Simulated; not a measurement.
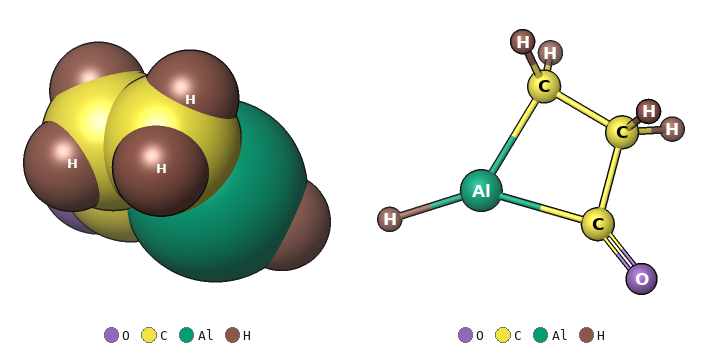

The same structure drawn twice, from different directions.

Computed geometry: PBE-D4/def2-SVP optimisation. No frequency run is at hand to confirm it as a minimum.

What does the picture show?

Formula C₃H₅AlO. As SMILES it reads `O=[C]1C[CH2][AlH]1`. Coordination, clear cases only: 1 C tetrahedral.

Timing: the run behind this (10 atoms in its input) took 20 s of wall time on 2 threads of Intel Xeon Platinum 8259CL. The host was shared with other jobs. The program was a development build.
